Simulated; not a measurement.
# Mn on the Al site in AlP: how the atoms around it move

Mn on the Al site in AlP, a crystal with space group F4̄3m: neutral, in a supercell of 64 atoms whose total spin moment was set to 2 μB. The atoms were relaxed with r²SCAN.

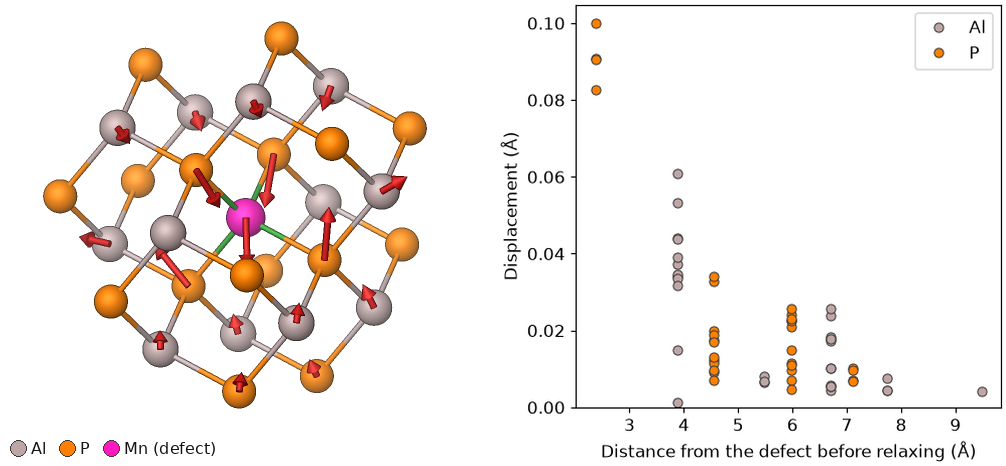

Left: the surroundings of the defect before relaxing, with arrows 15 times as long as the displacements. Right: how far each other atom moves.

The nearest neighbours of the Mn atom are four P. Their distance from it shrinks from 2.37 to 2.33 Å on average. Most of their motion is sideways. The largest displacement of another atom is 0.10 Å; beyond 5.5 Å, half the shortest distance between a defect and its periodic image, no atom moves by more than 0.03 Å.

Run time: 22 min on 4 threads of Arm Neoverse N1, shared host (relaxation of atoms, r2SCAN, spin-polarised, MnAl31P32, 64 atoms, k-mesh 1×1×1, cutoff 500 eV).
